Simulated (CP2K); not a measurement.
# Core excitations of 3-methylfuran

Wanted: line positions and strengths at the C K edge of 3-methylfuran.

Program: CP2K 2026.2. Level of theory: linear-response TDDFT with core-valence separation, all-electron GAPW. Results are calculated unless marked as measured.

### Step 1. The starting structure

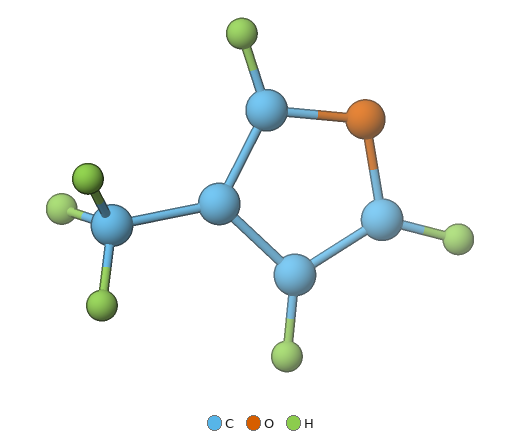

The cell as given, tilted (carbon blue, oxygen orange, hydrogen green).

Bond lengths: C1–C2 1.481 Å, C2–C3 1.423 Å, C3–C4 1.375 Å, C4–O5 1.357 Å, C2–C6 1.380 Å, O5–C6 1.357 Å, C1–H7 1.095 Å, C1–H8 1.095 Å, C1–H9 1.095 Å, C3–H10 1.081 Å, C4–H11 1.081 Å, C6–H12 1.081 Å. Angles: C1–C2–C3 127.5°, C1–C2–C6 127.1°, C3–C2–C6 105.4°, C2–C1–H7 110.9°, C2–C1–H8 110.3°, C2–C1–H9 111.1°, H7–C1–H8 108.4°, H7–C1–H9 107.9°, H8–C1–H9 108.2°, C2–C3–C4 106.5°, C2–C3–H10 127.6°, C4–C3–H10 125.9°, C3–C4–O5 110.4°, C3–C4–H11 134.0°.

### Step 2. Relaxing the start structure

The start structure is a rough guess, built from the bonding pattern.

The input, run.inp:

```
&GLOBAL
  PROJECT mol
  RUN_TYPE GEO_OPT
  PRINT_LEVEL LOW
  PREFERRED_DIAG_LIBRARY SCALAPACK
&END GLOBAL
&MOTION
  &GEO_OPT
    OPTIMIZER BFGS
    MAX_ITER 60
    MAX_FORCE 6.0E-4
    MAX_DR 6.0E-3
    RMS_DR 3.0E-3
  &END GEO_OPT
&END MOTION
&FORCE_EVAL
  &DFT
    BASIS_SET_FILE_NAME BASIS_MOLOPT_UZH
    POTENTIAL_FILE_NAME POTENTIAL_UZH
    CHARGE 0
    &MGRID
      CUTOFF 320
      REL_CUTOFF 40
    &END MGRID
    &SCF
      EPS_SCF 1.0E-6
      MAX_SCF 60
    &END SCF
    &XC
      &XC_FUNCTIONAL PBE
      &END XC_FUNCTIONAL
    &END XC
  &END DFT
  &SUBSYS
    &CELL
      ABC 13 13 13
      PERIODIC XYZ
    &END CELL
    &TOPOLOGY
      &CENTER_COORDINATES
      &END CENTER_COORDINATES
    &END TOPOLOGY
    &COORD
      C    -1.753300   -0.101100   -0.020600
      C    -0.280800    0.056900    0.000600
      C     0.701400   -0.972400   -0.004000
      C     1.924900   -0.345400    0.017500
      O     1.765600    1.001800    0.033200
      C     0.429600    1.239900    0.021700
      H    -2.233800    0.634000    0.633100
      H    -2.135700    0.038300   -1.036700
      H    -2.046900   -1.098600    0.322000
      H     0.537000   -2.040800   -0.020900
      H     2.947500   -0.695600    0.023400
      H     0.144400    2.282900    0.030700
    &END COORD
    &KIND C
      BASIS_SET TZV2P-MOLOPT-PBE-GTH-q4
      POTENTIAL GTH-PBE-q4
    &END KIND
    &KIND O
      BASIS_SET TZV2P-MOLOPT-PBE-GTH-q6
      POTENTIAL GTH-PBE-q6
    &END KIND
    &KIND H
      BASIS_SET TZV2P-MOLOPT-PBE-GTH-q1
      POTENTIAL GTH-PBE-q1
    &END KIND
  &END SUBSYS
&END FORCE_EVAL
```

The run is started by

```bash
OMP_NUM_THREADS=2 cp2k.psmp -i run.inp -o run.out
```

Numbers of over 12 decimals in the logs are rounded to 6 here.

The log of the run:

```text
 [... set-up and first SCF ...]
    18 DIIS/Diag.  0.39E-06    1.5     0.00000055       -48.0008272553 -1.03E-12
  *** SCF run converged in    18 steps ***
  Electronic density on regular grids:        -32.0000000196       -0.0000000196
  Core density on regular grids:               31.9999999978       -0.0000000022
  Total charge density on r-space grids:       -0.0000000218
  Total charge density g-space grids:          -0.0000000218
  Overlap energy of the core charge distribution:               2.90193e-06
[...]
Total charge density on r-space grids:        0.0000000552
  Total charge density g-space grids:           0.0000000552
  Overlap energy of the core charge distribution:               2.85818e-06
  Self energy of the core charge distribution:               -116.638070
  Core Hamiltonian energy:                                     35.671757
  Hartree energy:                                              47.296414
  Exchange-correlation energy:                                -14.333477
  Total energy:                                               -48.003373
 ENERGY| Total FORCE_EVAL ( QS ) energy [hartree]            -48.003373
```

Elapsed: 12 min, on 2 threads of Arm Neoverse V1, shared host; peak memory 1.2 GiB; 19 min of CPU time.

The optimisation converged. Bond lengths (Å): C1–C2 1.498, C2–C3 1.440, C2–C6 1.368, C3–C4 1.364, C4–O5 1.374, O5–C6 1.379, C–H 1.083 to 1.100.

### Step 3. C K edge, PBEh(45%), aug-cc-pVDZ

One atom of each bonding pattern is excited: C1 (bonded to C and 3 H), C2 (bonded to 3 C), C3 (bonded to 2 C and H), C4 (bonded to C, O and H) and C6 (bonded to C, O and H).

The input, run.inp:

```
&GLOBAL
  PROJECT mol
  RUN_TYPE ENERGY
  PRINT_LEVEL LOW
  PREFERRED_DIAG_LIBRARY SCALAPACK
&END GLOBAL
&FORCE_EVAL
  &DFT
    BASIS_SET_FILE_NAME EMSL_BASIS_SETS
    POTENTIAL_FILE_NAME POTENTIAL
    AUTO_BASIS RI_XAS MEDIUM
    CHARGE 0
    &MGRID
      CUTOFF 300
      REL_CUTOFF 50
      NGRIDS 5
    &END MGRID
    &QS
      METHOD GAPW
    &END QS
    &POISSON
      PERIODIC NONE
      PSOLVER WAVELET
    &END POISSON
    &SCF
      SCF_GUESS ATOMIC
      EPS_SCF 1.0E-07
      MAX_SCF 60
    &END SCF
    &XC
      &XC_FUNCTIONAL
        &HYB_GGA_XC_PBEH
          _BETA 0.45
        &END HYB_GGA_XC_PBEH
      &END XC_FUNCTIONAL
      &HF
        FRACTION 0.45
        &MEMORY
          MAX_MEMORY 4800
        &END MEMORY
      &END HF
    &END XC
    &XAS_TDP
      &DONOR_STATES
        DEFINE_EXCITED BY_INDEX
        ATOM_LIST 1 2 3 4 6
        STATE_TYPES 1s 1s 1s 1s 1s
        N_SEARCH 6
        LOCALIZE
      &END DONOR_STATES
      TAMM_DANCOFF T
      N_EXCITED 30
      GRID C 150 200
      &KERNEL
        RI_REGION 3
        &XC_FUNCTIONAL
          &HYB_GGA_XC_PBEH
            _BETA 0.45
          &END HYB_GGA_XC_PBEH
        &END XC_FUNCTIONAL
        &EXACT_EXCHANGE
          FRACTION 0.45
        &END EXACT_EXCHANGE
      &END KERNEL
    &END XAS_TDP
    &LOCALIZE
    &END LOCALIZE
  &END DFT
  &SUBSYS
    &CELL
      ABC 14 14 14
      PERIODIC NONE
    &END CELL
    &TOPOLOGY
      &CENTER_COORDINATES
      &END CENTER_COORDINATES
    &END TOPOLOGY
    &COORD
      C    -1.763294   -0.066296    0.018891
      C    -0.272334    0.074223    0.016330
      C     0.701875   -0.972958   -0.152279
      C     1.931133   -0.384776   -0.086883
      O     1.805292    0.968819    0.111010
      C     0.451904    1.224375    0.171509
      H    -2.253647    0.904032    0.167634
      H    -2.127778   -0.484009   -0.930997
      H    -2.101199   -0.740327    0.819754
      H     0.504052   -2.029402   -0.302513
      H     2.946634   -0.754937   -0.158240
      H     0.177361    2.261256    0.325784
    &END COORD
    &KIND C
      BASIS_SET aug-cc-pVDZ
      POTENTIAL ALL
    &END KIND
    &KIND O
      BASIS_SET aug-cc-pVDZ
      POTENTIAL ALL
    &END KIND
    &KIND H
      BASIS_SET aug-cc-pVDZ
      POTENTIAL ALL
    &END KIND
  &END SUBSYS
&END FORCE_EVAL
```

The log of the run:

```text
[banner, memory and clock lines left out]
 [... set-up lines ...]
 [... banner ...]
 TOTAL NUMBERS AND MAXIMUM NUMBERS
  Total number of            - Atomic kinds:                                   3
                             - Atoms:                                         12
                             - Shell sets:                                    78
                             - Shells:                                        84
                             - Primitive Cartesian functions:                144
                             - Cartesian basis functions:                    204
                             - Spherical basis functions:                    192
  Maximum angular momentum of the orbital basis functions:                     2
 SCF PARAMETERS         Density guess:                                    ATOMIC
                        max_scf:                                              60
                        max_scf_history:                                       0
                        max_diis:                                              4
                        eps_scf:                                        1.00E-07
                        eps_scf_history:                                0.00E+00
                        eps_diis:                                       1.00E-01
                        eps_eigval:                                     1.00E-05
                        level_shift [a.u.]:                             0.000000
                        Mixing method:                           DIRECT_P_MIXING
                        No outer SCF
 Extrapolation method: initial_guess
 Number of electrons:                                                         44
 Number of occupied orbitals:                                                 22
 Number of molecular orbitals:                                                22
 Number of orbital functions:                                                192
 Number of independent orbital functions:                                    192
 SCF WAVEFUNCTION OPTIMIZATION
  Step     Update method      Time    Convergence         Total energy    Change
     1 P_Mix/Diag. 0.40E+00   17.7     1.43552150      -270.9056042860 -2.71E+02
     2 P_Mix/Diag. 0.40E+00    4.2     0.56608269      -269.9487616825  9.57E-01
     3 P_Mix/Diag. 0.40E+00    4.2     0.33842137      -269.5160204200  4.33E-01
     4 P_Mix/Diag. 0.40E+00    4.1     0.20312866      -269.3103645029  2.06E-01
     5 P_Mix/Diag. 0.40E+00    4.1     0.12162086      -269.2070440589  1.03E-01
     6 P_Mix/Diag. 0.40E+00    4.1     0.07262081      -269.1524915473  5.46E-02
     7 DIIS/Diag.  0.27E-02    4.1     0.07334021      -269.1225233611  3.00E-02
     8 DIIS/Diag.  0.44E-03    4.1     0.00119498      -269.0817020019  4.08E-02
     9 DIIS/Diag.  0.25E-03    4.1     0.00136837      -269.0817023504 -3.49E-07
    10 DIIS/Diag.  0.27E-03    4.1     0.00060814      -269.0817025266 -1.76E-07
    11 DIIS/Diag.  0.40E-04    4.2     0.00005893      -269.0817025927 -6.61E-08
    12 DIIS/Diag.  0.87E-05    4.1     0.00000788      -269.0817025942 -1.58E-09
    13 DIIS/Diag.  0.32E-05    4.1     0.00000423      -269.0817025943 -7.03E-11
    14 DIIS/Diag.  0.94E-06    4.1     0.00000088      -269.0817025943 -1.56E-11
    15 DIIS/Diag.  0.64E-06    4.1     0.00000057      -269.0817025943 -9.09E-13
    16 DIIS/Diag.  0.12E-06    4.0     0.00000007      -269.0817025943 -7.96E-13
  *** SCF run converged in    16 steps ***
  Electronic density on regular grids:        -32.8153094997       11.1846905003
  Core density on regular grids:               44.0000000000       -0.0000000000
  Hard and soft densities (Lebedev):         -245.4004612528     -234.2157702997
  Total Rho_soft + Rho1_hard - Rho1_soft      -44.0000004527
  Total charge density (r-space):              -0.0000004527
  Total Rho_soft + Rho0_soft (g-space):        -0.0000005257
  Overlap energy of the core charge distribution:               1.04288e-05
  Self energy of the core charge distribution:               -226.936697
  Core Hamiltonian energy:                                    -40.302904
  Hartree energy:                                              84.031029
  Exchange-correlation energy:                                 -8.772485
  Hartree-Fock Exchange energy:                               -16.303910
  GAPW| Exc from hard and soft atomic rho1:                   -12.555685
  GAPW| local Eh = 1 center integrals:                        -48.241061
  Total energy:                                              -269.081703
  !===========================================================================!
  !                              XAS TDP                                      !
  !    Starting TDDFPT driven X-rays absorption spectroscopy calculations     !
  !===========================================================================!
  # Create and initialize the XAS_TDP environment
 LOCALIZE| The spread relative to a set of orbitals is computed
 LOCALIZE| Orbitals to be localized: Those with index between          1 and        6
 LOCALIZE| Spread defined by the Berry phase operator
 LOCALIZE| Optimal unitary transformation generated by Jacobi algorithm
  XAS_TDP| Reference calculation: Restricted Closed-Shell Kohn-Sham
  XAS_TDP| Tamm-Dancoff Approximation (TDA): On
[...]
[... set-up lines ...]
  XAS_TDP| Exact Exchange Kernel: Yes
  EXACT_EXCHANGE| Scale: 0.450
  EXACT_EXCHANGE| Potential : Coulomb
  EXACT_EXCHANGE| EPS_SCREENING: 1.0E-08
  XAS_TDP| Overlap matrix occupation:  1.00
  # Localizing core orbitals for better identification
    Spread Functional     sum_in -w_i ln(|z_in|^2)    sum_in w_i(1-|z_in|^2)
                          sum_in w_i(1-|z_in|^2)/n
    Initial Spread (Berry) :                 0.5716641110        0.5711303238
                                             0.0951883873
    Localization by iterative Jacobi rotation
    Localization  for spin   1 converged in      2 iterations
    Spread Functional     sum_in -w_i ln(|z_in|^2)    sum_in w_i(1-|z_in|^2)
                          sum_in w_i(1-|z_in|^2)/n
    Total Spread (Berry) :                   0.5457020169        0.5452199052
                                             0.0908699842
  # Diagonalize localized MOs wrt the KS matrix in the subspace of each excited
    atom for better donor state identification.
  # Assign the relevant subset of the    6  lowest energy MOs to excited atoms
                    Associated    Associated        Distance to   MO spread (Ang^2)
  Spin  MO index    atom index     atom kind    MO center (Ang)   -w_i ln(|z_ij|^2)
     1         2             4             C          1.292E-04           2.756E-02
     1         3             6             C          1.284E-04           2.756E-02
     1         4             2             C          2.406E-05           2.757E-02
     1         5             1             C          1.340E-05           2.757E-02
     1         6             3             C          1.976E-05           2.757E-02
  # Integrating the xc kernel on the atomic grids ...
      Excited atom, natoms in RI_REGION:
                 1                    7
                 2                   11
                 3                   10
                 4                    7
                 6                    8
  # Computing the RI 3-center Coulomb integrals ...
  # Computing the RI 3-center Exchange integrals for batch    1(/   3) of 2 atoms of kind: C
  # Start of calculations for donor state of type 1s for atom   3 of kind C
    The following localized MO(s) have been associated with the donor state(s)
    based on the overlap with the components of a minimal STO basis:
                                             Spin   MO index     overlap(sum)
                                                1          6          0.97660
    The next best overlap for spin 1 is 0.00000 for MO with index    1
    Mulliken population analysis retricted to the associated MO(s) yields:
                                                  Spin  MO index     charge
                                                     1         6      0.975
    Calculations done:
    First singlet XAS excitation energy (eV):                281.956922
  # Start of calculations for donor state of type 1s for atom   4 of kind C
    The following localized MO(s) have been associated with the donor state(s)
    based on the overlap with the components of a minimal STO basis:
                                             Spin   MO index     overlap(sum)
                                                1          2          0.98597
    The next best overlap for spin 1 is 0.00000 for MO with index    1
    Mulliken population analysis retricted to the associated MO(s) yields:
                                                  Spin  MO index     charge
                                                     1         2      0.985
    Calculations done:
    First singlet XAS excitation energy (eV):                282.715067
  # Computing the RI 3-center Exchange integrals for batch    2(/   3) of 1 atoms of kind: C
  # Start of calculations for donor state of type 1s for atom   6 of kind C
    The following localized MO(s) have been associated with the donor state(s)
    based on the overlap with the components of a minimal STO basis:
                                             Spin   MO index     overlap(sum)
                                                1          3          0.98203
    The next best overlap for spin 1 is 0.00000 for MO with index    1
    Mulliken population analysis retricted to the associated MO(s) yields:
                                                  Spin  MO index     charge
                                                     1         3      0.981
    Calculations done:
    First singlet XAS excitation energy (eV):                282.806950
  # Computing the RI 3-center Exchange integrals for batch    3(/   3) of 2 atoms of kind: C
  # Start of calculations for donor state of type 1s for atom   1 of kind C
    The following localized MO(s) have been associated with the donor state(s)
    based on the overlap with the components of a minimal STO basis:
                                             Spin   MO index     overlap(sum)
                                                1          5          0.98910
    The next best overlap for spin 1 is 0.00000 for MO with index    1
    Mulliken population analysis retricted to the associated MO(s) yields:
                                                  Spin  MO index     charge
                                                     1         5      0.989
    Calculations done:
    First singlet XAS excitation energy (eV):                283.890445
  # Start of calculations for donor state of type 1s for atom   2 of kind C
    The following localized MO(s) have been associated with the donor state(s)
    based on the overlap with the components of a minimal STO basis:
                                             Spin   MO index     overlap(sum)
                                                1          4          0.98371
    The next best overlap for spin 1 is 0.00000 for MO with index    1
    Mulliken population analysis retricted to the associated MO(s) yields:
                                                  Spin  MO index     charge
                                                     1         4      0.983
    Calculations done:
    First singlet XAS excitation energy (eV):                282.269790
  !===========================================================================!
  !     End of TDDFPT driven X-rays absorption spectroscopy calculations      !
  !===========================================================================!
 ENERGY| Total FORCE_EVAL ( QS ) energy [hartree]           -269.081703
```

Run time: 1.8 min. Hardware: 2 threads; peak memory 2.3 GiB.

192 basis functions. The leading line of an atom is its first one with 35 % of the strongest within 2.5 eV of its lowest line over the strength cut. The first lines with a strength over 0.0015, states within 0.01 eV together:

```csv
atom,energy (eV),states,"strength, one atom"
C1 (bonded to C and 3 H),283.89,1,0.0045
,284.29,1,0.0072
,284.62,1,0.0211
,284.67,1,0.0120
,285.57,1,0.0041
,286.40,1,0.0062
,286.69,1,0.0045
C2 (bonded to 3 C),282.27,1,0.0500
,284.42,1,0.0061
,285.26,1,0.0016
,285.87,1,0.0017
,285.94,1,0.0019
,286.25,1,0.0017
,286.73,1,0.0022
C3 (bonded to 2 C and H),281.96,1,0.0448
,284.11,1,0.0093
,284.39,1,0.0061
,284.89,1,0.0016
,285.11,1,0.0026
,285.41,1,0.0048
,285.90,1,0.0024
"C4 (bonded to C, O and H)",282.71,1,0.0538
,285.52,1,0.0139
,286.34,1,0.0045
,286.38,1,0.0128
,286.51,1,0.0025
,286.74,1,0.0027
,287.07,1,0.0021
"C6 (bonded to C, O and H)",282.81,1,0.0509
,285.41,1,0.0123
,286.00,1,0.0132
,286.21,1,0.0045
,286.28,1,0.0015
,286.64,1,0.0066
,286.73,1,0.0056
```

On this uncorrected scale the thresholds (GW2X ionisation energy less its shift, from the run below) lie at C1 285.9, C2 286.1, C3 285.9, C4 287.3 and C6 287.1 eV; lines above them are discretised continuum.

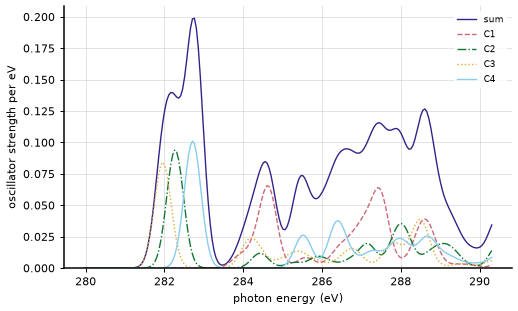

The C K spectrum of all atoms, Gaussian full width 0.5 eV.

(Part 1 of 2 ends here.)

[Banner, clock and machine lines of the logs are left out without a mark of their own.]

[Logs are printed without paths, hosts, clocks, repeated set-up lines and the standing remarks that a program may print on its own settings, such as how far it seeks lower states.]

[Hosts, paths, dates, database ids (printed as entryN), source tags and the programs' standing remarks are cut or masked in the printed files.]
